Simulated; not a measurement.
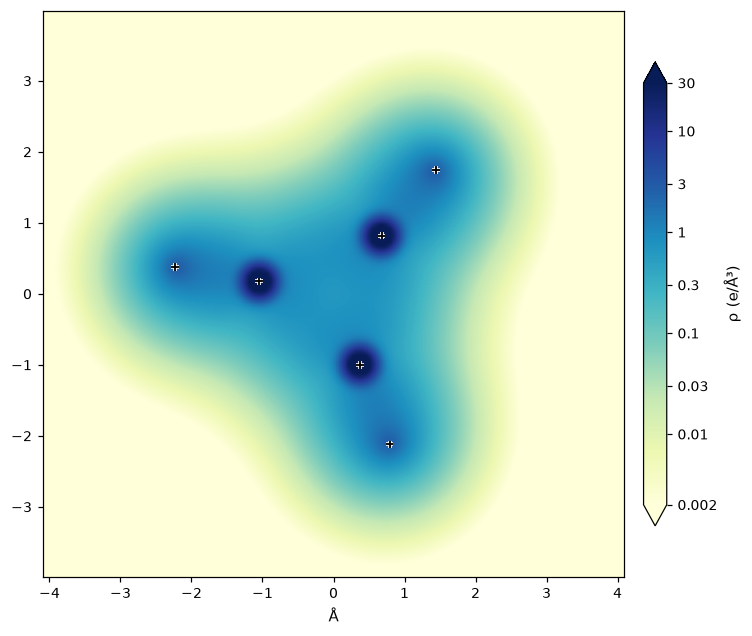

The electron density on a plane through atoms (crosses mark nuclei in the plane).

All numbers below come from RKS PBE0-D4/def2-TZVP.

Candidates:
A. C2H5B3
B. C9H12MoO3
C. Br2Hg

**Which system is this?**

Candidate A: C2H5B3 on the plane of atoms B2, B5 and H10, which holds B and H. B–B (1.84 Å): ρ at the midpoint is about 0.72 e/Å³. B–H (1.20 Å): ρ is about 1.2 e/Å³ halfway.

Run times: 3 timed runs behind this (PBE0-D4/def2-TZVP single point) took 4.4 s to 2.8 min of wall time each, on 2 to 4 threads of various Arm Neoverse and Intel Xeon processors. Shared hosts; development build.
